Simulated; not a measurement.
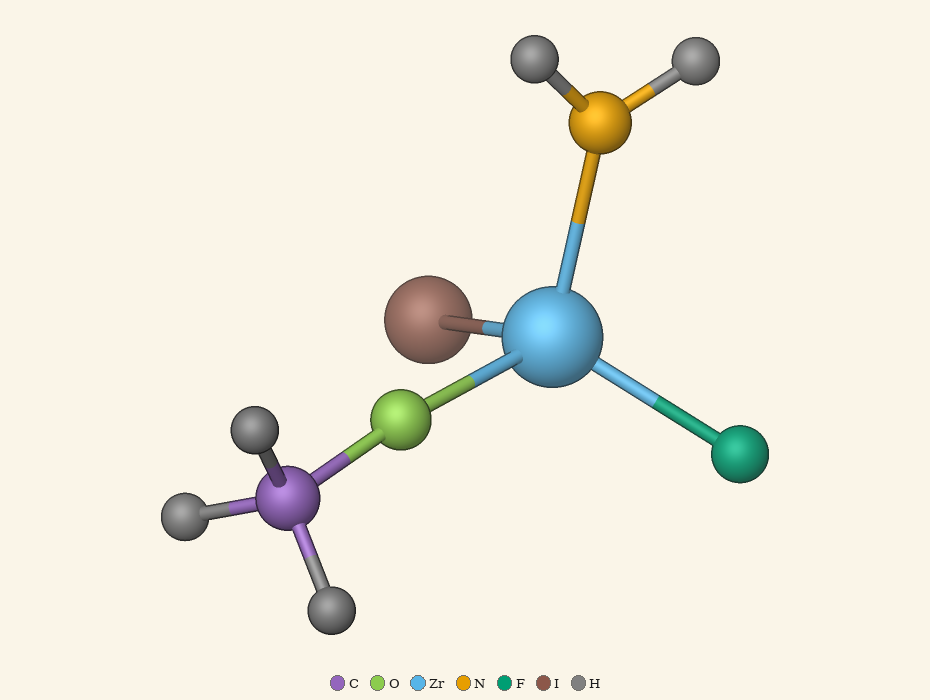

The picture shows the input geometry.

Input file:

```yaml
crystal:
  periodic: [false, false, false]
  atoms:
    - {symbol: C, position_ang: [-0.286821, -1.245269, -1.805888]}
    - {symbol: O, position_ang: [-0.078278, -0.334201, -0.770932]}
    - {symbol: Zr, position_ang: [0.111881, 1.083761, 0.461303]}
    - {symbol: N, position_ang: [0.612724, 0.242221, 2.220474]}
    - {symbol: F, position_ang: [1.460932, 2.346534, -0.020759]}
    - {symbol: I, position_ang: [-2.314345, 2.373339, 0.691897]}
    - {symbol: H, position_ang: [0.340542, -0.995363, -2.665917]}
    - {symbol: H, position_ang: [-1.335424, -1.227122, -2.115394]}
    - {symbol: H, position_ang: [-0.036309, -2.255276, -1.469708]}
    - {symbol: H, position_ang: [1.026302, 0.740102, 2.998440]}
    - {symbol: H, position_ang: [0.498806, -0.728724, 2.476475]}
basis:
  gaussian: {orbitals: def2-SVP}
hamiltonian: {xc: {name: BLYP}, dispersion: d3bj}
md: {timestep: 0.5 fs, n_steps: 20, ensemble: nve, temperature: 1000, initial_velocities: maxwell_boltzmann, seed: 31}
```

Command:

```sh
dft run in.yaml --threads 2 --pin off --events-out ev --progress --plain --max-ram 32768MiB --backend cpu
```

What the program printed (its end):

```
mean field -16750.62415519 eV, -615.5740837224 hartree, gradient 1.9e-5 eV, S^2 0.000000; 1 other end points of the search recorded, 0 dependent functions left out
the calculation of the forces begins
reference -16750.62460925 eV, -615.5741004089 hartree; 36, 36 occupied and 102, 102 virtual orbitals, 1505 factors
md step    20: t =    10.00 fs  T =   632.7 K  F+E_penalty+E_count = -16751.16766898 eV  E_kin = 0.736057 eV  conserved = -16750.43161238 eV  (33 SCF iters, 3 dispersion substeps)
Total energy: -16751.16812305 eV, -615.5940741724 hartree
Atom 0 at    -0.316239    -1.220235    -1.765631 Å, force    -3.856272    -0.300007     0.533145 eV/Å
Atom 1 at    -0.094543    -0.320499    -0.763026 Å, force     1.199072     0.937840     0.880375 eV/Å
Atom 2 at     0.131265     1.099485     0.465628 Å, force     1.005072    -0.425650     1.750828 eV/Å
Atom 3 at     0.708972     0.092099     2.287755 Å, force    -0.688712     1.517636    -2.019538 eV/Å
Atom 4 at     1.536560     2.355952    -0.050247 Å, force    -0.428864    -0.274610     0.136103 eV/Å
Atom 5 at    -2.341355     2.373977     0.677931 Å, force     0.068527    -0.007633     0.013336 eV/Å
Atom 6 at     0.036248    -0.951923    -2.726646 Å, force     1.489442     0.254014    -1.427100 eV/Å
Atom 7 at    -1.441407    -1.125832    -1.914110 Å, force     0.351615    -0.529252    -0.287120 eV/Å
Atom 8 at    -0.197380    -2.246719    -1.424885 Å, force     0.720926    -0.674686    -0.099789 eV/Å
Atom 9 at     0.917141     0.628771     3.125091 Å, force     0.207640     0.322818     0.457588 eV/Å
Atom 10 at     0.671425    -0.881174     2.546922 Å, force    -0.068445    -0.820468     0.062173 eV/Å
Dipole moment:     0.141696    -0.699045    -0.058526 e Å
```

Self-consistency was reached.

Run time: the calculation behind this (11 atoms in its input) took 1.7 min of wall time on 2 threads (processor not recorded). The program was a development build.
